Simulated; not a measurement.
# How electrons decay in LaCN₂Br

LaCN₂Br (space group Cmcm, No. 63), with a = 4.530 Å, b = 9.628 Å and c = 6.982 Å. The states were computed for this cell by LDA. Shown are waves along the normal of the (001) plane, without any component across it: on the right those that travel, on the left how fast the others decay. Energies count from the highest filled level.

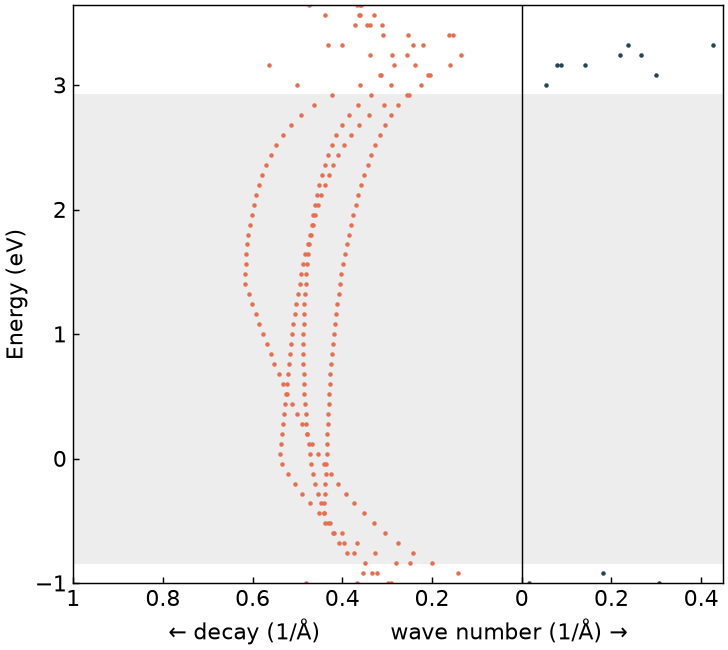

In the shaded range no wave travels along this direction; there every state dies off. The slowest one falls off by a factor e over 2.3 Å where it decays the fastest, 0.8 eV above the lower edge of that range. The chance to tunnel goes with the square of the amplitude: a layer 1.5 nm thick passes of the order of exp(−2 × 0.44 × 15) = 2 × 10⁻⁶ of the waves at that energy. LDA makes the gap too small as a rule, and with it the decay. The structure is taken as given: this run doesn't tell whether it is the form that the compound takes at room conditions.

Cost of the run (SCF and transmission, LDA, LaCBrN2, 10 atoms, k-mesh 6×6×4, cutoff 420 eV): 78 s of wall time on 2 threads of Intel Xeon Platinum 8488C (Sapphire Rapids), shared host.
